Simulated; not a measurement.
# 2H-WS₂ bilayer, 3R (AB) from above and from the side

2H-WS₂ bilayer, 3R (AB); a = 3.158 Å in the plane. Cell and atoms were relaxed with PBE with D3(BJ) dispersion.

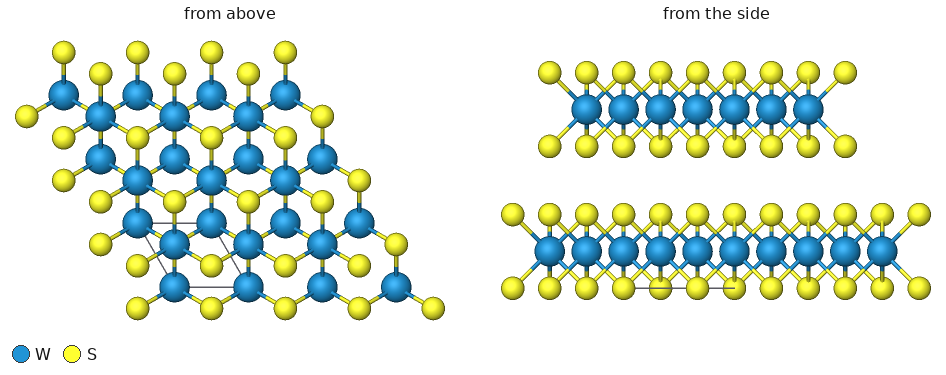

Two layers lie on one another. The gap between them, from the highest nuclei of one to the lowest of the next, measures 2.92 Å, and no bonds cross it. The closest atoms on its two sides are 3.44 Å apart. Each W has six S neighbours, 2.41 Å away, at the corners of a trigonal prism. Seen from above, the lower neighbours of W hide right under the upper ones, as in any trigonal prism that stands upright.

Cost of the run (cell relaxation, PBE-D3(BJ), WS2, 6 atoms, k-mesh 12×12×1, cutoff 420 eV): 4.2 min of wall time on 2 threads of Intel Xeon at 2.50GHz (Skylake/Cascade Lake), shared host.
